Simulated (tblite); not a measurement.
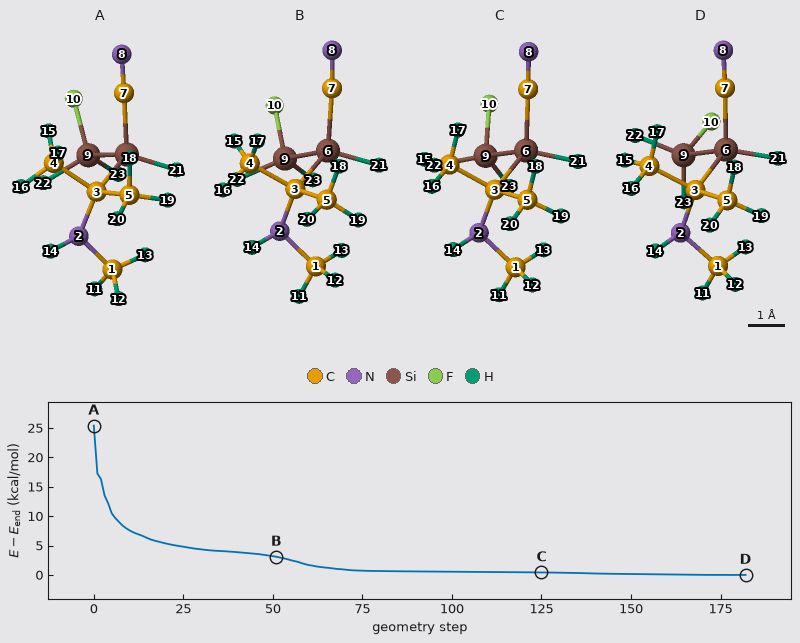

Frames of a relaxation of C₅H₁₃FN₂Si₂, marked on the history of the run. Style: ball-and-stick. Shown from a free direction.

Theory: tblite, GFN2-xTB geometry optimisation, gas phase. 

**Describe the path.**

F10 moves most after the best rigid fit: 1.41 Å. Largest moves by element: F 1.41 Å, H 1.34 Å, N 0.24 Å, C 0.21 Å, Si 0.14 Å. Among the contacts that change: Si6–Si9 2.222 → 2.307 Å, C3–Si6 1.857 → 1.928 Å, Si9–F10 1.678 → 1.615 Å, Si6–C7 1.829 → 1.875 Å. Among the angles between lasting bonds that change: C7–Si6–H21 110.4° → 99.9°, N2–C3–Si6 113.5° → 105.1°, Si9–Si6–H21 111.8° → 118.5°. Among other motions, groups turn about Si6–Si9 by about 60°, C3–C4 by about 60°, C1–N2 by about 20°. Over 182 geometry steps the energy falls by 25.4 kcal/mol. Cost: 2 s on 1 thread of Arm Neoverse V1, with other jobs on the host. From step 0 to 51: H12 moves most (0.70 Å), energy −22.3 kcal/mol. From step 51 to 125: H15 moves most (0.57 Å), energy −2.66 kcal/mol. From step 125 to 182: H23 moves most (0.91 Å), energy −0.43 kcal/mol.

```csv
step,"E − E(0), kcal/mol"
0,0.00
1,-8.14
2,-9.11
3,-11.87
4,-13.21
5,-14.89
6,-15.73
7,-16.36
8,-16.98
9,-17.44
10,-17.83
19,-19.87
28,-20.90
37,-21.38
46,-21.85
55,-22.89
64,-24.10
73,-24.64
82,-24.76
91,-24.81
101,-24.86
110,-24.91
119,-24.94
128,-24.99
137,-25.10
146,-25.21
155,-25.28
164,-25.34
173,-25.39
182,-25.40
```
